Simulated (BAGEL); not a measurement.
# GeCl2 (SMILES Cl[Ge]Cl) at B3LYP/6-31G(d) (density fitting with cc-pvqz-jkfit, spherical functions)

Aim: the energy change on altering one bond length of GeCl2 at B3LYP/6-31G* (density fitting with cc-pvqz-jkfit, spherical functions), from 2 runs. 

The calculation is run with BAGEL 1.2.2.

1 further run of the same task is left out (set aside as unsound or not needed).

## 1. The structure to begin with

The species is GeCl2 (3 atoms), meant as a singlet with charge 0. SMILES: `Cl[Ge]Cl`. The shape is that of a PBE0-D4/def2-TZVP optimisation.

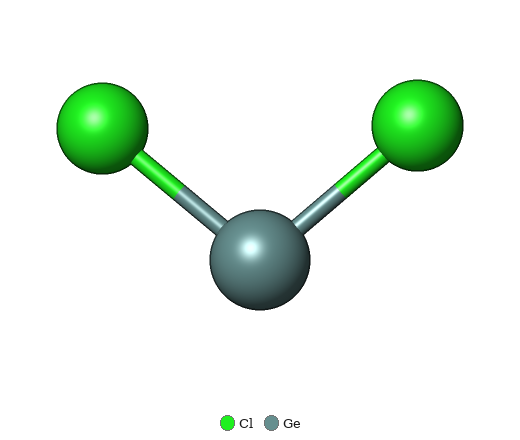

Viewed from a chosen angle; chlorine green, germanium teal.

## 2. A single-point energy at B3LYP/6-31G(d) (density fitting with cc-pvqz-jkfit, spherical functions)

input.json

```json
{ "bagel" : [

{
  "title" : "molecule",
  "basis" : "6-31gs.json",
  "df_basis" : "cc-pvqz-jkfit",
  "angstrom" : true,
  "geometry" : [
    { "atom" : "Cl", "xyz" : [   -0.065420,   -1.681680,    0.422740 ] },
    { "atom" : "Ge", "xyz" : [   -0.421210,    0.067170,   -0.832020 ] },
    { "atom" : "Cl", "xyz" : [    0.486630,    1.614500,    0.409270 ] }
  ]
},
{
  "title" : "ks",
  "xc_func" : "b3lyp"
},
{
  "title" : "print",
  "file" : "orbitals.molden",
  "orbitals" : true
}

]}
```

The basis set 6-31G* is read from a file made from the Basis Set Exchange's data (not shown).

On the command line:

```
$ BAGEL_NUM_THREADS=1 BAGEL input.json > input.out
```

Standard output:

```text
* using 1 threads per process

  ===============================================================
  ===============================================================

  *** Geometry ***

  { "atom" : "Cl", "xyz" : [     -0.123626,     -3.177915,      0.798863 ] },
  { "atom" : "Ge", "xyz" : [     -0.795972,      0.126933,     -1.572290 ] },
  { "atom" : "Cl", "xyz" : [      0.919597,      3.050963,      0.773408 ] },

  Number of auxiliary basis functions:      514

  Since a DF basis is specified, we compute 2- and 3-index integrals:
    o Being stored without compression. Storage requirement is 0.019 GB

  Number of basis functions:       68
  Number of electrons      :       66

    * METHOD: MOLECULE                             0.33

  *** Kohn-Sham DFT ***

    * Removing 4107 points whose weight is below 1.00e-10
    * Grid points: 40611

  === Nuclear Repulsion ===
   309.6694478772

       - DIIS with orbital gradients will be used.

  === KS iteration (b3lyp / 6-31gs.json) ===
      0      -2916.96652267          0.14899324           0.29
      1      -2710.18187883          0.22901226           0.31
      2      -2903.93668461          0.14235756           0.25
      3      -2994.00417719          0.05617487           0.24
      4      -2994.59080444          0.06074138           0.24
      5      -2996.90037859          0.02886405           0.24
      6      -2997.19225880          0.01341868           0.25
      7      -2997.23709890          0.00244495           0.25
      8      -2997.23974926          0.00117677           0.24
      9      -2997.24058725          0.00020984           0.24
     10      -2997.24061284          0.00005269           0.25
     11      -2997.24061481          0.00002001           0.25
     12      -2997.24061512          0.00000957           0.28
     13      -2997.24061519          0.00000122           0.23
     14      -2997.24061519          0.00000044           0.24
     15      -2997.24061519          0.00000010           0.22
     16      -2997.24061519          0.00000002           0.23
     17      -2997.24061519          0.00000001           0.25
    * SCF iteration converged.

    * Permanent dipole moment:
           (    0.373936,    -0.059762,     0.738676) a.u.

    * METHOD: KS                                   4.72

    * METHOD: PRINT                                0.02

  ===============================================================
```

Run time: 5.7 s. Hardware: 1 thread of AMD EPYC 7R43 (Zen 3), shared host; peak memory 0.2 GiB.

## 3. The distorted shape, same level

input.json: that of step 2 with these lines changed.

```diff
@@ -8,3 +8,3 @@
   "geometry" : [
-    { "atom" : "Cl", "xyz" : [   -0.065420,   -1.681680,    0.422740 ] },
+    { "atom" : "Cl", "xyz" : [    0.219208,   -3.080741,    1.426534 ] },
     { "atom" : "Ge", "xyz" : [   -0.421210,    0.067170,   -0.832020 ] },
@@ -15,3 +15,4 @@
   "title" : "ks",
-  "xc_func" : "b3lyp"
+  "xc_func" : "b3lyp",
+  "charge" : 0
 },
```

The basis set 6-31G* is read from a file made from the Basis Set Exchange's data (not shown).

On the command line:

```
$ BAGEL_NUM_THREADS=1 BAGEL input.json > input.out
```

Standard output:

```text
* using 1 threads per process

  ===============================================================
  ===============================================================

  *** Geometry ***

  { "atom" : "Cl", "xyz" : [      0.414243,     -5.821757,      2.695759 ] },
  { "atom" : "Ge", "xyz" : [     -0.795972,      0.126933,     -1.572290 ] },
  { "atom" : "Cl", "xyz" : [      0.919597,      3.050963,      0.773408 ] },

  Number of auxiliary basis functions:      514

  Since a DF basis is specified, we compute 2- and 3-index integrals:
    o Being stored without compression. Storage requirement is 0.019 GB

  Number of basis functions:       68
  Number of electrons      :       66

    * METHOD: MOLECULE                             0.37

  *** Kohn-Sham DFT ***

    * Removing 3081 points whose weight is below 1.00e-10
    * Grid points: 41637

  === Nuclear Repulsion ===
   237.0488985586

       - DIIS with orbital gradients will be used.

  === KS iteration (b3lyp / 6-31gs.json) ===
      0      -2902.67702486          0.14435137           0.51
      1      -2663.64691773          0.18238580           0.33
      2      -2707.25167208          0.09763605           0.28
      3      -2751.77237787          0.45040753           0.27
      4      -2762.63803931          0.15324804           0.28
      5      -2866.46573601          0.10538875           0.27
      6      -2990.24245413          0.09464694           0.28
      7      -2992.09205066          0.03870229           0.27
      8      -2979.73417048          0.06069483           0.28
      9      -2995.68393414          0.05232823           0.27
     10      -2997.04272929          0.00864484           0.28
     11      -2997.07831083          0.00518880           0.27
     12      -2994.95875357          0.04353482           0.27
     13      -2996.51599757          0.03255461           0.27
     14      -2995.31614784          0.04367699           0.27
     15      -2995.73843060          0.04264447           0.27
     16      -2995.88172642          0.04264920           0.32
     17      -2997.04487368          0.00859543           0.28
     18      -2997.12584849          0.00194853           0.28
     19      -2997.12446244          0.00230390           0.27
     20      -2997.12889145          0.00019731           0.27
     21      -2997.12895895          0.00007149           0.28
     22      -2997.12898343          0.00004421           0.28
     23      -2997.12899308          0.00003327           0.27
     24      -2997.12899539          0.00002410           0.27
     25      -2997.12899603          0.00001174           0.27
     26      -2997.12899596          0.00001485           0.28
     27      -2997.12899618          0.00000146           0.27
     28      -2997.12899618          0.00000058           0.30
     29      -2997.12899618          0.00000047           0.31
     30      -2997.12899618          0.00000016           0.31
     31      -2997.12899618          0.00000021           0.29
     32      -2997.12899618          0.00000009           0.28
     33      -2997.12899618          0.00000005           0.27
     34      -2997.12899618          0.00000001           0.26
     35      -2997.12899618          0.00000000           0.24
    * SCF iteration converged.

    * Permanent dipole moment:
           (    0.719758,    -2.691889,     2.262394) a.u.

    * METHOD: KS                                  10.53

    * METHOD: PRINT                                0.03

  ===============================================================
```

It took 12 s on 1 thread of AMD EPYC 7R43 (Zen 3), shared host; peak memory 0.2 GiB.

## 4. What came out

Level: B3LYP/6-31G* (density fitting with cc-pvqz-jkfit, spherical functions).

| quantity | value |
| --- | --- |
| first shape: total energy | -2997.24062 Eh |
| first shape: dipole moment | 2.11 D |
| first shape: HOMO energy | -7.95 eV |
| first shape: LUMO energy | -3.33 eV |
| first shape: HOMO–LUMO gap | 4.62 eV |
| distorted shape: total energy | -2997.12900 Eh |
| distorted shape: dipole moment | 9.12 D |
| distorted shape: HOMO energy | -6.27 eV |
| distorted shape: LUMO energy | -5.06 eV |
| distorted shape: HOMO–LUMO gap | 1.21 eV |
| energy change with the Cl1–Ge2 bond stretched from 2.182 to 3.927 Å | 3.037 eV |

What this shows: One bond (distorted shape) is far stretched, which a spin-restricted single reference describes badly; a broken-symmetry solution may lie lower. With the Cl1–Ge2 bond stretched from 2.182 to 3.927 Å the energy rises by 3.04 eV (70 kcal/mol). The first shape isn't relaxed at this level, so the change isn't measured from a minimum. A restricted reference can't describe the breaking bond well at this length.
